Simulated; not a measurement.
**Nudged elastic band, with input and output: GeH$_{5}$O$_{4}$F**

The run: nudged elastic band of GeH$_{5}$O$_{4}$F. Method and program: RKS PBE-D4/def2-SVP.

It belongs to a series of runs on one base structure; here: band between the two ends. Figures and captions count atoms from 1; the log counts them from 0 in places.

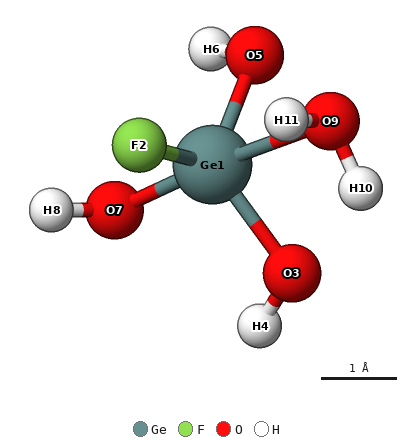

The structure as given in the input (ball-and-stick view, seen at a tilt; atoms are numbered from 1 in the order of the input). Sticks mark near contacts. Bond lengths as drawn: F–Ge 1.78 Å, Ge–O 1.78 to 2.26 Å and H–O 0.98 Å.

Input file:
```yaml
crystal:
  periodic: [false, false, false]
  atoms:
    - { symbol: Ge, position_ang: [-0.023813, 0.080108, 0.118854] }
    - { symbol: F, position_ang: [-0.288581, -0.255692, 1.850408] }
    - { symbol: O, position_ang: [1.677316, -0.179764, -0.406384] }
    - { symbol: H, position_ang: [1.698923, -1.036675, -0.875629] }
    - { symbol: O, position_ang: [-0.976271, 1.404774, -0.583376] }
    - { symbol: H, position_ang: [-1.681495, 0.960589, -1.096261] }
    - { symbol: O, position_ang: [-0.81933, -1.389434, -0.573822] }
    - { symbol: H, position_ang: [-1.174838, -1.924574, 0.160746] }
    - { symbol: O, position_ang: [1.109037, 1.766646, 1.100407] }
    - { symbol: H, position_ang: [1.986293, 1.420694, 0.822077] }
    - { symbol: H, position_ang: [1.005859, 1.457129, 2.02458] }
basis:
  gaussian: { orbitals: def2-SVP }
hamiltonian:
  xc: pbe
  dispersion: d4
neb:
  order_check: false
  images: 5
  f_tol: 0.05
  max_iterations: 60
  final_atoms:
    - { symbol: Ge, position_ang: [0.22544252, 0.32795788, -0.35354572] }
    - { symbol: F, position_ang: [-0.43093932, -0.21701304, 2.69833022] }
    - { symbol: O, position_ang: [1.57695769, -0.0123684, -1.46072985] }
    - { symbol: H, position_ang: [1.78154647, -0.96712625, -1.41211318] }
    - { symbol: O, position_ang: [-0.89992272, 1.5057748, -1.04552057] }
    - { symbol: H, position_ang: [-1.5163982, 1.05949063, -1.65723325] }
    - { symbol: O, position_ang: [-0.49271249, -1.19436441, 0.1880945] }
    - { symbol: H, position_ang: [-0.64927295, -1.09090961, 1.16588603] }
    - { symbol: O, position_ang: [0.8866329, 1.20733794, 1.09804468] }
    - { symbol: H, position_ang: [1.86071713, 1.26150146, 1.04466112] }
    - { symbol: H, position_ang: [0.17104897, 0.42352, 2.27572601] }
  initial_path:
    images:
      - { positions_ang: [[-0.023813, 0.080108, 0.118854], [-0.288581, -0.255692, 1.850408], [1.677316, -0.179764, -0.406384], [1.698923, -1.036675, -0.875629], [-0.976271, 1.404774, -0.583376], [-1.681495, 0.960589, -1.096261], [-0.81933, -1.389434, -0.573822], [-1.174838, -1.924574, 0.160746], [1.109037, 1.766646, 1.100407], [1.986293, 1.420694, 0.822077], [1.005859, 1.457129, 2.02458]] }
      - { positions_ang: [[-0.01557119, 0.05182374, 0.08039446], [-0.19440034, -0.15845206, 1.91128999], [1.6755509, -0.12501371, -0.46429167], [1.79573642, -1.01430401, -0.80927874], [-0.92804424, 1.41214637, -0.5948036], [-1.71716045, 1.03744498, -1.01038958], [-0.8228659, -1.41333119, -0.56909307], [-1.21219648, -1.92021908, 0.18063328], [1.10046931, 1.7264073, 0.94255718], [1.94368783, 1.39513572, 0.94794957], [0.88789414, 1.31216294, 1.92663218]] }
      - { positions_ang: [[-0.00732937, 0.02353948, 0.04193492], [-0.10021968, -0.06121212, 1.97217198], [1.6737858, -0.07026343, -0.52219933], [1.89254984, -0.99193301, -0.74292849], [-0.87981748, 1.41951875, -0.6062312], [-1.7528259, 1.11430095, -0.92451815], [-0.82640181, -1.43722839, -0.56436414], [-1.24955497, -1.91586415, 0.20052056], [1.09190162, 1.6861686, 0.78470736], [1.90108265, 1.36957743, 1.07382215], [0.76992929, 1.16719689, 1.82868436]] }
      - { positions_ang: [[0.00091244, -0.00474478, 0.00347537], [-0.00603902, 0.03602782, 2.03305397], [1.6720207, -0.01551314, -0.580107], [1.98936326, -0.96956202, -0.67657823], [-0.83159071, 1.42689112, -0.61765881], [-1.78849134, 1.19115693, -0.83864673], [-0.82993771, -1.46112558, -0.55963521], [-1.28691345, -1.91150923, 0.22040784], [1.08333393, 1.6459299, 0.62685754], [1.85847748, 1.34401915, 1.19969472], [0.65196443, 1.02223083, 1.73073654]] }
      - { positions_ang: [[0.0757558, 0.10615611, -0.11553166], [-0.14767245, -0.04831913, 2.25481272], [1.64033303, -0.01446489, -0.87364795], [1.920091, -0.9687501, -0.92175655], [-0.85436805, 1.45318568, -0.76027939], [-1.69779363, 1.14726816, -1.1115089], [-0.7175293, -1.37220519, -0.31039197], [-1.07436662, -1.63797602, 0.53556723], [1.01776692, 1.49973258, 0.78391992], [1.85922403, 1.31651325, 1.14801685], [0.49165928, 0.82266055, 1.9123997]] }
      - { positions_ang: [[0.15059916, 0.217057, -0.23453869], [-0.28930589, -0.13266609, 2.47657147], [1.60864536, -0.01341665, -1.1671889], [1.85081873, -0.96793817, -1.16693486], [-0.87714539, 1.47948024, -0.90289998], [-1.60709591, 1.1033794, -1.38437108], [-0.6051209, -1.2832848, -0.06114873], [-0.86181979, -1.36444282, 0.85072663], [0.95219991, 1.35353526, 0.9409823], [1.85997058, 1.28900735, 1.09633899], [0.33135413, 0.62309028, 2.09406286]] }
      - { positions_ang: [[0.22544252, 0.32795788, -0.35354572], [-0.43093932, -0.21701304, 2.69833022], [1.57695769, -0.0123684, -1.46072985], [1.78154647, -0.96712625, -1.41211318], [-0.89992272, 1.5057748, -1.04552057], [-1.5163982, 1.05949063, -1.65723325], [-0.49271249, -1.19436441, 0.1880945], [-0.64927295, -1.09090961, 1.16588603], [0.8866329, 1.20733794, 1.09804468], [1.86071713, 1.26150146, 1.04466112], [0.17104897, 0.42352, 2.27572601]] }
```

Machine: 4 threads of Arm Neoverse V1, 24 GiB of memory available, shared host.

Launched with:
```bash
dft run input.yaml --threads 4 --pin off --max-ram 5120MiB --backend cpu --events-out ev --progress --plain --runs-dir out
```

What the program printed:
```
Engine: dft, aarch64-unknown-linux-gnu
Functional definition: PBE
  parameter kappa = 0.804
  parameter beta = 0.06672455060314922
  exchange = pbe_x(kappa = kappa, mu = beta*pi^2/3)
  correlation = pbe_c(beta = beta)
1361 factors; their error is unknown
mean field evaluation 1: about -67454.3839 eV, gradient 1.1e2 eV
mean field evaluation 2: about -67398.8322 eV, gradient 2.0e2 eV
mean field evaluation 4: about -67472.2480 eV, gradient 1.5e1 eV
mean field evaluation 8: about -67472.6094 eV, gradient 1.1e-1 eV
mean field evaluation 16: about -67472.5423 eV, gradient 9.2e-4 eV
mean field -67472.54227403 eV, -2479.5701940388 hartree, gradient 2.6e-5 eV, S^2 0.000000; 0 other end points of the search recorded, 0 dependent functions left out
the calculation of the forces begins
reference -67472.54230810 eV, -2479.5701952910 hartree; 39, 39 occupied and 88, 88 virtual orbitals, 1361 factors
1361 factors; their error is unknown
mean field evaluation 32: about -67472.3844 eV, gradient 8.6e-3 eV
mean field -67472.38438906 eV, -2479.5643918733 hartree, gradient 3.9e-5 eV, S^2 0.000000; 0 other end points of the search recorded, 0 dependent functions left out
[... from here on the field's lines of each further geometry are left out, up to the last ...]
NEB iter   1: max|band force component| = 6.057e0 eV/Å  barrier→ = 3.0942 eV  barrier← = 2.9362 eV  Δτ_max = 0.2000 Å  (205 SCF iters)
NEB iter   2: max|band force component| = 3.541e0 eV/Å  barrier→ = 1.4075 eV  barrier← = 1.2495 eV  Δτ_max = 0.2000 Å  (168 SCF iters)
NEB iter   3: max|band force component| = 1.612e0 eV/Å  barrier→ = 0.8648 eV  barrier← = 0.7068 eV  Δτ_max = 0.2000 Å  (162 SCF iters)
NEB iter   4: max|band force component| = 6.570e-1 eV/Å  barrier→ = 0.7729 eV  barrier← = 0.6149 eV  Δτ_max = 0.1992 Å  (154 SCF iters)
NEB iter   5: max|band force component| = 5.534e-1 eV/Å  barrier→ = 0.7524 eV  barrier← = 0.5944 eV  Δτ_max = 0.1007 Å  (158 SCF iters)
NEB iter   6: max|band force component| = 5.057e-1 eV/Å  barrier→ = 0.7211 eV  barrier← = 0.5630 eV  CI = image 3  Δτ_max = 0.1001 Å  (147 SCF iters)
NEB iter   7: max|band force component| = 1.593e-1 eV/Å  barrier→ = 0.6844 eV  barrier← = 0.5263 eV  CI = image 3  Δτ_max = 0.0796 Å  (145 SCF iters)
NEB iter   8: max|band force component| = 1.007e-1 eV/Å  barrier→ = 0.6793 eV  barrier← = 0.5213 eV  CI = image 3  Δτ_max = 0.0542 Å  (144 SCF iters)
NEB iter   9: max|band force component| = 1.104e-1 eV/Å  barrier→ = 0.6780 eV  barrier← = 0.5200 eV  CI = image 3  Δτ_max = 0.0219 Å  (146 SCF iters)
NEB iter  10: max|band force component| = 8.011e-2 eV/Å  barrier→ = 0.6776 eV  barrier← = 0.5196 eV  CI = image 3  Δτ_max = 0.0103 Å  (145 SCF iters)
the calculation of the forces begins
reference -67472.37228044 eV, -2479.5639468897 hartree; 39, 39 occupied and 88, 88 virtual orbitals, 1361 factors
1361 factors; their error is unknown
mean field -67471.86492987 eV, -2479.5453021002 hartree, gradient 1.6e-5 eV, S^2 0.000000; 1 other end points of the search recorded, 0 dependent functions left out
the calculation of the forces begins
reference -67471.86496203 eV, -2479.5453032819 hartree; 39, 39 occupied and 88, 88 virtual orbitals, 1361 factors
NEB iter  11: max|band force component| = 2.354e-2 eV/Å  barrier→ = 0.6775 eV  barrier← = 0.5195 eV  CI = image 3  Δτ_max = 0.0000 Å  (299 SCF iters)
```

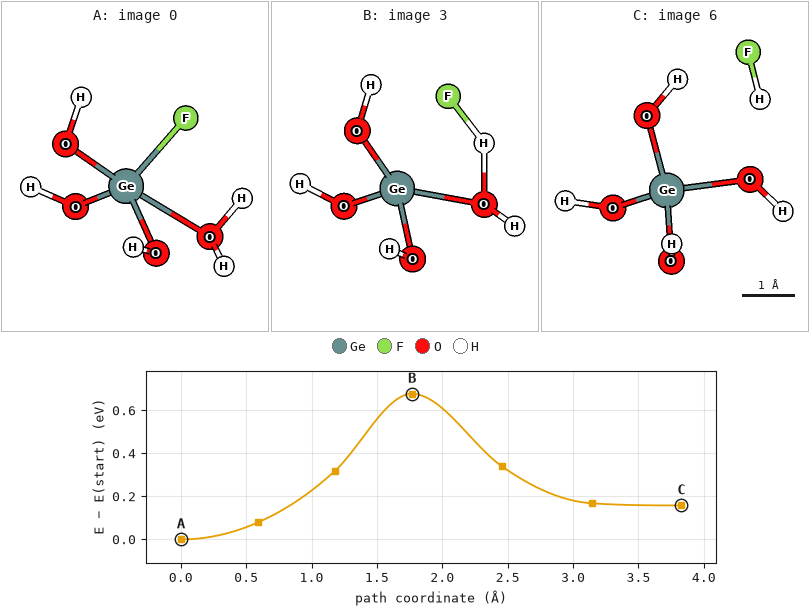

Images of the last band (counted from 0; ball-and-stick, seen at a tilt) above the energy along the path; the line is a cubic interpolation that uses the forces. The highest image is number 3, 0.678 eV above the start and 0.519 eV above the end (the climbing image); the end lies 0.158 eV above the start. The path is 3.83 Å long. The band converged in 11 iterations.

```
Total energy: -67472.08151723 eV, -2479.5532615388 hartree
Atom 0 at     0.192072     0.242439    -0.065062 Å, force     0.011538    -0.004624     0.003261 eV/Å
Atom 1 at    -0.565697     0.141422     1.962937 Å, force     0.009389     0.009287    -0.005332 eV/Å
Atom 2 at     1.732111    -0.025735    -0.945702 Å, force    -0.009089     0.001328     0.001889 eV/Å
Atom 3 at     1.698453    -0.926072    -1.323360 Å, force     0.003780    -0.001412    -0.002139 eV/Å
Atom 4 at    -0.901357     1.441177    -0.778698 Å, force     0.011614     0.006822     0.006763 eV/Å
Atom 5 at    -1.662800     0.965086    -1.161861 Å, force    -0.011290    -0.005869    -0.005898 eV/Å
Atom 6 at    -0.483578    -1.418666    -0.156430 Å, force     0.005604     0.005894    -0.010852 eV/Å
Atom 7 at    -0.981461    -1.563087     0.672737 Å, force    -0.009120    -0.005403     0.011607 eV/Å
Atom 8 at     1.097802     1.419014     1.176118 Å, force    -0.014291    -0.000202     0.003288 eV/Å
Atom 9 at     2.037095     1.147358     1.216247 Å, force     0.007802    -0.000659    -0.002420 eV/Å
Atom 10 at     0.350459     0.880863     1.944676 Å, force    -0.005937    -0.005162    -0.000168 eV/Å
Dipole moment:     0.116880    -0.329604     0.097487 e Å
this run last wrote the band of iteration 11 to [file]
```

The last band as extended XYZ (Å, eV, eV/Å):
```
11
Properties=species:S:1:pos:R:3:forces:R:3 image=0 energy=-67472.75899
Ge   -0.0238    0.0801    0.1189   -0.0044  -0.0224   0.0081
F    -0.2886   -0.2557    1.8504   -0.0012   0.0016  -0.0077
O     1.6773   -0.1798   -0.4064    0.0045   0.0082   0.0085
H     1.6989   -1.0367   -0.8756   -0.0055  -0.0022  -0.0010
O    -0.9763    1.4048   -0.5834   -0.0001   0.0216   0.0021
H    -1.6815    0.9606   -1.0963   -0.0001  -0.0126   0.0026
O    -0.8193   -1.3894   -0.5738    0.0026   0.0093  -0.0061
H    -1.1748   -1.9246    0.1607   -0.0006  -0.0032   0.0051
O     1.1090    1.7666    1.1004    0.0064   0.0021  -0.0097
H     1.9863    1.4207    0.8221    0.0047   0.0045   0.0018
H     1.0059    1.4571    2.0246   -0.0064  -0.0069  -0.0037
11
Properties=species:S:1:pos:R:3:forces:R:3 image=1 energy=-67472.67999
Ge    0.0140    0.1115    0.0600   -0.0271  -0.0217   0.0191
F    -0.3678   -0.1303    1.8147    0.0611  -0.0671   0.0076
O     1.6821   -0.1184   -0.5723   -0.0013  -0.0338   0.0914
H     1.6739   -0.9608   -1.0693    0.0075  -0.0228   0.0727
O    -0.9440    1.4081   -0.6850   -0.0105  -0.0020   0.0316
H    -1.6890    0.9642   -1.1369    0.0024   0.0014   0.0051
O    -0.7414   -1.4525   -0.4317   -0.0663   0.0166  -0.0815
H    -1.0965   -1.8281    0.3985   -0.0334  -0.0622  -0.0908
O     1.1409    1.6875    1.1384   -0.0035   0.0612  -0.0233
H     2.0340    1.2941    1.0315   -0.0044   0.0451  -0.0640
H     0.8071    1.3286    1.9936    0.0754   0.0852   0.0321
11
Properties=species:S:1:pos:R:3:forces:R:3 image=2 energy=-67472.44017
Ge    0.0724    0.1576    0.0130   -0.1163  -0.0828   0.0862
F    -0.5143    0.0178    1.8006    0.0501  -0.1375  -0.1688
O     1.6903   -0.0505   -0.7598   -0.0442  -0.0251   0.1936
H     1.6735   -0.9149   -1.2189   -0.0164   0.0236   0.1039
O    -0.9127    1.4175   -0.7589   -0.0052  -0.0145   0.0283
H    -1.6813    0.9682   -1.1610   -0.0164   0.0145  -0.0022
O    -0.5994   -1.4865   -0.2725   -0.1177  -0.0678  -0.1456
H    -1.0302   -1.6904    0.5828   -0.0545  -0.1373  -0.1099
O     1.1374    1.5597    1.1834    0.0303   0.1356   0.0325
H     2.0447    1.1881    1.1851   -0.0047   0.0353  -0.0194
H     0.6326    1.1372    1.9477    0.2951   0.2559   0.0012
11
Properties=species:S:1:pos:R:3:forces:R:3 image=3 energy=-67472.08149
Ge    0.1921    0.2424   -0.0651    0.0115  -0.0046   0.0033
F    -0.5657    0.1414    1.9629    0.0094   0.0093  -0.0053
O     1.7321   -0.0257   -0.9457   -0.0091   0.0013   0.0019
H     1.6985   -0.9261   -1.3234    0.0038  -0.0014  -0.0021
O    -0.9014    1.4412   -0.7787    0.0116   0.0068   0.0068
H    -1.6628    0.9651   -1.1619   -0.0113  -0.0059  -0.0059
O    -0.4836   -1.4187   -0.1564    0.0056   0.0059  -0.0109
H    -0.9815   -1.5631    0.6727   -0.0091  -0.0054   0.0116
O     1.0978    1.4190    1.1761   -0.0143  -0.0002   0.0033
H     2.0371    1.1474    1.2162    0.0078  -0.0007  -0.0024
H     0.3505    0.8809    1.9447   -0.0059  -0.0052  -0.0002
11
Properties=species:S:1:pos:R:3:forces:R:3 image=4 energy=-67472.41849
Ge    0.3050    0.3009   -0.2164    0.0965   0.0524  -0.1134
F    -0.6958    0.1629    2.2642   -0.0831   0.0205   0.1929
O     1.7530   -0.0058   -1.2044    0.0069   0.0144  -0.1486
H     1.7387   -0.9535   -1.4401    0.0403  -0.0196  -0.0712
O    -0.9004    1.4401   -0.8354    0.0179   0.0098  -0.0426
H    -1.6673    0.9379   -1.1721    0.0132  -0.0038  -0.0225
O    -0.3733   -1.3385   -0.0216    0.0724   0.0544   0.0743
H    -0.8695   -1.3763    0.8224    0.0538   0.1333   0.0992
O     1.0749    1.2964    1.1168   -0.0192  -0.1106  -0.0400
H     2.0373    1.1243    1.1260   -0.0021  -0.0220  -0.0385
H     0.1104    0.7154    2.1023   -0.1966  -0.1288   0.1105
11
Properties=species:S:1:pos:R:3:forces:R:3 image=5 energy=-67472.59083
Ge    0.3125    0.3120   -0.3403    0.0001   0.0014  -0.0095
F    -0.7006    0.0133    2.5182   -0.0055  -0.0169   0.0190
O     1.6785    0.0243   -1.4404   -0.0002   0.0002  -0.0236
H     1.7949   -0.9401   -1.5445    0.0045   0.0000  -0.0026
O    -0.8769    1.4602   -0.9727    0.0014   0.0044  -0.0052
H    -1.6469    0.9681   -1.3168    0.0064   0.0028  -0.0201
O    -0.3708   -1.2516    0.1396    0.0021   0.0091   0.0114
H    -0.6791   -1.1226    1.0732    0.0087   0.0176   0.0216
O     0.9933    1.1931    1.0997   -0.0100  -0.0042   0.0022
H     1.9644    1.0918    1.1307   -0.0046  -0.0057  -0.0023
H     0.0439    0.5553    2.1947   -0.0031  -0.0088   0.0091
11
Properties=species:S:1:pos:R:3:forces:R:3 image=6 energy=-67472.60096
Ge    0.2254    0.3280   -0.3535    0.0023   0.0041  -0.0023
F    -0.4309   -0.2170    2.6983   -0.0007   0.0006   0.0010
O     1.5770   -0.0124   -1.4607   -0.0041  -0.0166   0.0045
H     1.7815   -0.9671   -1.4121   -0.0004   0.0140  -0.0024
O    -0.8999    1.5058   -1.0455   -0.0022  -0.0062  -0.0005
H    -1.5164    1.0595   -1.6572    0.0040   0.0043   0.0017
O    -0.4927   -1.1944    0.1881   -0.0027   0.0071   0.0212
H    -0.6493   -1.0909    1.1659    0.0029  -0.0066  -0.0195
O     0.8866    1.2073    1.0980    0.0160  -0.0022  -0.0085
H     1.8607    1.2615    1.0447   -0.0164   0.0023   0.0062
H     0.1710    0.4235    2.2757    0.0013  -0.0010  -0.0014
```

Results in brief:

```tsv
quantity	value
outcome	converged
highest image above the start	0.677 eV
highest image above the end	0.519 eV
wall time	86 s (CPU time 5.4 min)
peak memory	0.2 GiB
```

Notes:

Whether the highest image is a saddle point, and of what order, was not checked.
